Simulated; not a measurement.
# A bimetallic surface: Ru on Al(100), quarter in the top layer, both faces, part 4 of 5

Aim: core-level shifts, shell centres and work function of Ru on Al(100), quarter in the top layer, both faces.

DFT, PBE, plane-wave PAW, default files, scalar-relativistic (the session's first sound run).

So far, work function, upper face (eV): step 2 (the clean face) 4.29; step 3 (relaxing the atoms) 4.34.

### 4. Bands by layer (continued)

The intensity has structure finer than the step of the table below, so its rows give means over 1 eV, whole bins alone (the curve runs from -12.5 to 1.38 eV). Peaks (eV: height): Ru L-beta2 -1.8: 100.0; Al K-beta -1.7: 99.9; Al K-beta, E along x -1.8: 103; Al K-beta, E along y -1.8: 103; Al K-beta, E along z -0.8: 99.7.

Shapes are the site's partial DOS without matrix elements, which overweights lines from ligand s bands. Intensity against emission energy less the core level's binding energy, zero at the Fermi level; means over each step; values in % of the unpolarised maximum:

```
emission energy less the core level's binding energy (eV)  Ru L-beta2  Al K-beta  Al K-beta, E along x  Al K-beta, E along y  Al K-beta, E along z  Al L2,3
                                                      -12        1.98       2.38                  2.41                  2.41                  2.31     2.36
                                                      -11        2.53       5.58                  5.60                  5.60                  5.53     11.6
                                                      -10        3.37       14.6                  15.0                  15.0                  13.8     31.9
                                                       -9        4.71       26.6                  27.3                  27.3                  25.3     45.2
                                                       -8        6.92       37.8                  38.4                  38.4                  36.6     53.5
                                                       -7        10.6       47.5                  48.4                  48.4                  45.6     63.1
                                                       -6        17.0       57.2                  57.0                  57.0                  57.5     76.9
                                                       -5        28.4       62.6                  64.5                  64.5                  58.8     86.7
                                                       -4        48.9       72.5                  76.9                  76.9                  63.7     90.3
                                                       -3        77.6       84.7                  89.3                  89.3                  75.5     83.5
                                                       -2        97.6       95.0                  98.5                  98.5                  87.9     88.4
                                                       -1        82.9       93.9                  92.4                  92.4                  96.5     69.9
                                                        0        47.8       49.7                  48.5                  48.5                  48.2     43.7
```

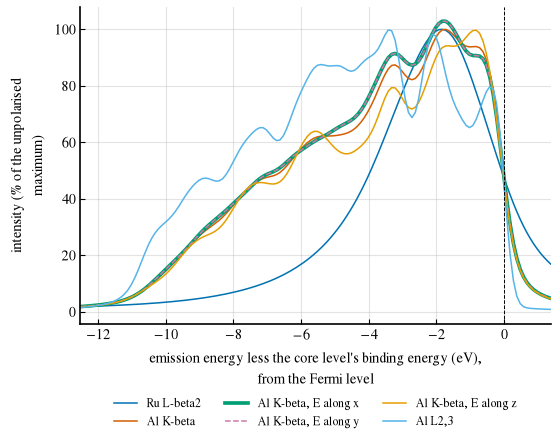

Intensity, plotted against emission energy less the core level's binding energy.

Shapes are the site's partial DOS without matrix elements, which overweights lines from ligand s bands. Emission peaks, by row:

```
                line  energy (eV)  height (%)
          Ru L-beta2        -1.85         100
           Al K-beta        -3.25       87.44
           Al K-beta        -1.75         100
Al K-beta, E along x        -3.25       91.44
Al K-beta, E along x         -1.8       102.9
Al K-beta, E along y        -3.25       91.44
Al K-beta, E along y         -1.8       102.9
Al K-beta, E along z         -7.2       45.72
Al K-beta, E along z        -5.55       63.91
Al K-beta, E along z         -3.3       79.47
Al K-beta, E along z        -0.85       99.76
             Al L2,3        -8.85       47.29
             Al L2,3        -7.15       65.23
             Al L2,3         -5.4       87.49
             Al L2,3         -3.4         100
             Al L2,3         -2.1       98.49
             Al L2,3         -0.4       79.86
```

Recipe: projected DOS times atomic cross section and asymmetry factor (unpolarised light, 54.7° from the beam), occupied states only, Fermi edge at 300 K, a Lorentzian width of 0.05 eV growing by 0.05 eV per eV of binding energy, and a resolution of 0.45 eV. Each atom is damped by exp[−depth/(λ cos θ)], θ = 60° from the normal, λ from the universal curve. Curves are cut 10 eV under the photon energy, above any shell that the free atom's threshold puts out of reach, or at the lower edge of the window: 11.2 eV at 21.2 eV, 12.6 eV at 150 eV, 12.6 eV at 1253.6 eV, 12.6 eV at 1486.7 eV and 12.6 eV at 9251.7 eV. A star in tables and legends marks shells that hold the states left over by the projection (1.3 % of the filled ones), a stand-in for orbitals that the files don't project on. Matrix elements of the solid and inelastic losses aren't modelled, nor non-dipole terms, which matter above 3 keV.

Share of each shell in the spectrum's area (%), by photon energy:

```
shell  21.2 eV  150 eV  1253.6 eV  1486.7 eV  9251.7 eV
Al 3s      3.6    23.1       19.4       20.9       50.2
Al 3p      3.2    29.3        5.2        4.8        2.1
Ru 5s      0.0     0.6        0.8        0.9        6.7
Ru 4d     93.0    46.9       74.4       73.1       40.1
```

Regions along c: top from 12.6 to 19.3 Å, middle from 9.5 to 12.6 Å.

States with weight above 0.08 nearest the zero at M of the zone, within the window kept, -8.0 to 3.4 eV (levels that the program groups as degenerate share a row):

```
E (eV)  weight, total  weight, top  weight, middle
 -1.12           0.80         0.29            0.21
 -0.58           0.91         0.06            0.79
 -0.47           0.12         0.06            0.00
 -0.46           0.12         0.06            0.00
 -0.43           0.66         0.09            0.48
 -0.25           1.13         0.54            0.05
 -0.14           0.25         0.10            0.05
  0.45           1.75         0.71            0.34
  0.92           0.72         0.23            0.26
  1.05           0.19         0.09            0.00
```

States with weight above 0.08 nearest the zero at Γ of the zone, within the window kept, -8.0 to 3.4 eV (levels that the program groups as degenerate share a row):

```
E (eV)  weight, total  weight, top  weight, middle
 -1.43           0.20         0.10            0.00
 -1.22           0.51         0.20            0.12
 -0.47           0.34         0.17            0.00
 -0.46           0.34         0.17            0.00
 -0.43           0.19         0.08            0.03
 -0.25           0.23         0.11            0.00
 -0.14           0.16         0.06            0.04
  0.45           0.09         0.04            0.00
  0.92           0.10         0.04            0.01
  1.05           0.12         0.05            0.03
```

The largest force component on a free atom is 0.061 eV/Å, so the geometry isn't quite at rest for these settings. The work function differs by 0.03 eV from that of the relaxation's coarser mesh, a measure of the mesh error. At the Fermi level the DOS is 7.45 states/eV a cell, and on the broadened curves Al 3p holds 49 % of the total there.

### 5. Core holes

XPS shifts tell sites apart. Each chosen atom gets a core hole in a self-consistent pass of its own.

File input.yaml:

```yaml
crystal:
  lattice:
    - [5.713422792, 0.0, 0.0]
    - [0.0, 5.713422792, 0.0]
    - [0.0, 0.0, 22.08]
  atoms:
    - { symbol: Ru_h, position: [0.0, 0.0, 0.6518014248] }
    - { symbol: Al, position: [0.5, 0.0, 0.6836426493] }
    - { symbol: Al_h, position: [0.0, 0.5, 0.6836426493] }
    - { symbol: Al_h, position: [0.5, 0.5, 0.6909412591] }
    - { symbol: Al_h, position: [0.2589342027, 0.2589342027, 0.5929541912] }
    - { symbol: Al, position: [0.7410657973, 0.2589342027, 0.5929541912] }
    - { symbol: Al, position: [0.2589342027, 0.7410657973, 0.5929541912] }
    - { symbol: Al, position: [0.7410657973, 0.7410657973, 0.5929541912] }
    - { symbol: Al_h, position: [0.0, 0.0, 0.5] }
    - { symbol: Al, position: [0.5, 0.0, 0.5] }
    - { symbol: Al, position: [0.0, 0.5, 0.5] }
    - { symbol: Al, position: [0.5, 0.5, 0.5] }
    - { symbol: Al, position: [0.2589342027, 0.2589342027, 0.4070458088] }
    - { symbol: Al, position: [0.7410657973, 0.2589342027, 0.4070458088] }
    - { symbol: Al, position: [0.2589342027, 0.7410657973, 0.4070458088] }
    - { symbol: Al, position: [0.7410657973, 0.7410657973, 0.4070458088] }
    - { symbol: Ru, position: [0.0, 0.0, 0.3481985752] }
    - { symbol: Al, position: [0.5, 0.0, 0.3163573507] }
    - { symbol: Al, position: [0.0, 0.5, 0.3163573507] }
    - { symbol: Al, position: [0.5, 0.5, 0.3090587409] }
kpoints:
  mp_grid: { grid: [8, 8, 1] }
scf:
  occupations: { method: fermi_dirac, width: 0.05 }
  n_extra_bands: 16
hamiltonian:
  xc: pbe
  pseudopotentials: { kind: paw }
output:
  forces: true
  write_potential: true
  volumetric_format: []
  core_levels:
    shells: { Al_h: "2p", Ru_h: "3d" }
    counted_from: fermi_level
    add_spin: false
```

Run with:

```console
$ dft run input.yaml --threads 4 --pin off --max-ram 12288MiB --backend cpu --events-out ev --progress --plain --runs-dir out
```

Numbers of over 12 decimals in the logs are rounded to 6 here.

Output:

```text
[...]
Crystal: 20 atoms, lattice volume = 720.762 Å³
Basis set: ecut = 420 eV, 14181 PW (Γ), exchange–correlation on 80×80×300 points (8 copies of the dense FFT grid, shifted against one another)
Bands: 59, of which v1, the nominal top of the filled ones, is band 43 counted from 1 (42 counted from 0)
Symmetry: 1 space group operations
[...]
k-points: 34 of 64 (time reversal used)
[...]
SCF iter   1: F=—  HF=-21429.676152 eV  |F-HF|=—  |Δ(HF+E_count)|=         —  Δρ=2.82e-3  dr2=3.62e-1  ethr=1.77e-3  ⟨swp⟩=9.2  Hψ=11058  notcnv=0  defer=27
[...]
SCF iter   7: F=-21429.649782 eV  HF=-21429.649782 eV  |F-HF|=3.64e-8  |Δ(HF+E_count)|=   5.04e-7  Δρ=2.78e-6  dr2=8.00e-8  ethr=1.16e-10  ⟨swp⟩=24.6  Hψ=18920  notcnv=0
SCF 1 converged in 7 iterations: F = -21429.649782 eV  dr2 = 8.00e-8
[...]
── core hole 1/5: 3d of Ru_h 0 ──
── 3d of Ru_h 0: 278.443 eV over the cell without the hole, in 9 iterations ──
── core hole 2/5: 2p of Al_h 2 ──
── 2p of Al_h 2: 72.888 eV over the cell without the hole, in 9 iterations ──
── core hole 3/5: 2p of Al_h 3 ──
── 2p of Al_h 3: 72.801 eV over the cell without the hole, in 10 iterations ──
── core hole 4/5: 2p of Al_h 4 ──
── 2p of Al_h 4: 72.822 eV over the cell without the hole, in 9 iterations ──
── core hole 5/5: 2p of Al_h 8 ──
── 2p of Al_h 8: 73.150 eV over the cell without the hole, in 9 iterations ──
SCF converged after 7 iterations
Free energy (F): -21429.649782 eV
[...]
Internal energy: -21429.590600 eV  (E = F + TS)
E sigma→0 (E₀):  -21429.620191 eV
Entropy (-TS):   -0.059181 eV (-2.959 meV/atom)
Fermi energy:    1.751747 eV
[...]
--- Forces (eV/Å), atoms counted from 1 ---
  atom   1  Ru_h     0.00000012    -0.00000018     0.02751843
  atom   2  Al      -0.00000008    -0.00000009    -0.01525373
  atom   3  Al_h     0.00000001     0.00000011    -0.01525400
  atom   4  Al_h     0.00000000     0.00000011    -0.06137195
  atom   5  Al_h     0.02770175     0.02770221     0.04553638
  atom   6  Al      -0.02770176     0.02770229     0.04553647
  atom   7  Al       0.02770178    -0.02770216     0.04553666
  atom   8  Al      -0.02770183    -0.02770224     0.04553652
  atom   9  Al_h     0.00000005     0.00000010    -0.00000016
  atom  10  Al      -0.00000006    -0.00000004    -0.00000005
  atom  11  Al      -0.00000000    -0.00000010    -0.00000017
  atom  12  Al       0.00000000     0.00000004    -0.00000000
  atom  13  Al       0.02770141     0.02770215    -0.04553626
  atom  14  Al      -0.02770138     0.02770219    -0.04553647
  atom  15  Al       0.02770170    -0.02770219    -0.04553643
  atom  16  Al      -0.02770168    -0.02770219    -0.04553650
  atom  17  Ru      -0.00000015    -0.00000001    -0.02751803
  atom  18  Al       0.00000012    -0.00000019     0.01525374
  atom  19  Al      -0.00000012     0.00000001     0.01525416
  atom  20  Al       0.00000012     0.00000023     0.06137192
  max |Σ_I F_I| component: 5.49e-7 eV/Å
--- Band table (eV; the first three rows and the last of 34) ---
  k-point 0: bands = [... 39 lower, 1.1756, 1.2859, 1.2881, 1.3251, 1.4993, 1.4993, 1.6118, 1.9636, ... 12 higher]
  k-point 1: bands = [... 39 lower, 1.1636, 1.2533, 1.4487, 1.5304, 1.5938, 1.6564, 1.8843, 1.9512, ... 12 higher]
  k-point 2: bands = [... 39 lower, 1.0069, 1.1422, 1.3486, 1.3653, 1.4220, 1.7144, 2.1313, 2.4341, ... 12 higher]
  k-point 33: bands = [... 39 lower, 1.9395, 2.0610, 2.0611, 2.1273, 2.1273, 2.1577, 2.1644, 3.0692, ... 12 higher]
--- Core levels from the Fermi level (as output.core_levels.counted_from types it; a hole's nearest image at 5.7 Å) ---
  the holes have no spin, as output.core_levels.add_spin types it
  atom         alike  shell      binding/eV   shift/eV difference/eV images/eV   SCF
  Ru_h 0           1     3d         278.443     +0.000       278.443         –     9
  Al_h 2           1     2p          72.888     +0.000        72.888         –     9
  Al_h 3           1     2p          72.801     -0.088        72.801         –    10
  Al_h 4           1     2p          72.822     -0.066        72.822         –     9
  Al_h 8           1     2p          73.150     +0.262        73.150         –     9
  the dataset of Ru_h with a 3d hole: scattering error 0.002 eV; free atom: scalar-relativistic, large and small components
  the two lines of Ru_h's 3d: 3d3/2 +2.497 eV and 3d5/2 -1.665 eV off its levels, 2 : 3 in strength
  the dataset of Al_h with a 2p hole: scattering error 0.001 eV (0.004 eV in the local channel); free atom: scalar-relativistic, large and small components
  the two lines of Al_h's 2p: 2p1/2 +0.276 eV and 2p3/2 -0.138 eV off its levels, 1 : 2 in strength
```

Wall time 4.5 min (4 threads of Arm Neoverse V2, shared host); peak memory 2 GiB.

This step gave:

```
symmetry operations : 1
```

Levels are total-energy differences with one electron taken from the core. The electron goes to the Fermi level, so the difference is a binding energy from E_F. The hole's nearest image is 5.7 Å away, and the holes carry no spin, so absolute levels are rough.

```
atom   region  shell  level (eV)  shift (eV)  potential at nucleus, shift (V)     j lines (eV)  doubts
 Ru1  layer 1     3d      278.44           -                            +0.00  280.94 / 276.78       -
 Al3  layer 1     2p       72.89       -0.26                            -0.16    73.16 / 72.75       -
 Al4  layer 1     2p       72.80       -0.35                            -0.39    73.08 / 72.66       -
 Al5  layer 2     2p       72.82       -0.33                            -0.62    73.10 / 72.68       -
 Al9  layer 3     2p       73.15       +0.00                            +0.00    73.43 / 73.01       -
```

Levels of p, d and f shells are means over their two j lines, weighted by degeneracy; the splitting comes from the atom's own solve. Shifts count from the last listed atom of each element. A higher potential at the nucleus binds core electrons more tightly, so that column is a rough initial-state shift.

The Al 2p lines of the listed atoms alone (other atoms of the cell aren't counted), as Gaussians 0.8 eV wide, no depth weighting. Intensity against Al 2p level; read off at these points:

```
Al 2p level (eV)  intensity (%)
          71.250        0.00772
          71.500          0.132
          71.750           1.34
          72.000           8.02
          72.250           29.0
          72.500           65.1
          72.750           95.3
          72.879          100.0
          73.000           96.4
          73.250           70.5
          73.500           37.7
          73.750           14.5
          74.000           3.90
          74.250          0.700
          74.500         0.0801
          74.750        0.00563
```

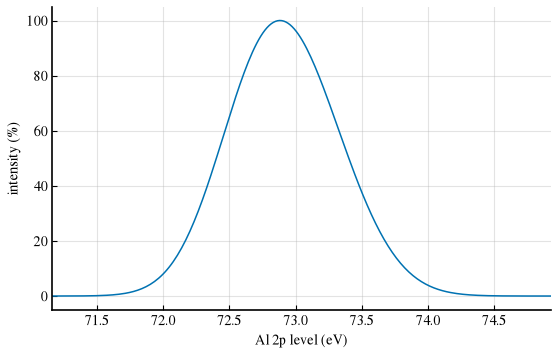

Intensity, plotted against Al 2p level.

(Part 4 of 5 ends here.)

[Logs are printed without paths, hosts, clocks, repeated set-up lines and the standing remarks that a program may print on its own settings, such as how far it seeks lower states.]

[Hosts, paths, dates, database ids (printed as entryN), source tags and the programs' standing remarks are cut or masked in the printed files.]

[Maps of the electrostatic potential energy from the program leave out the sawtooth potential of an applied field or a dipole correction, so their vacuum need not be flat; work functions include it.]
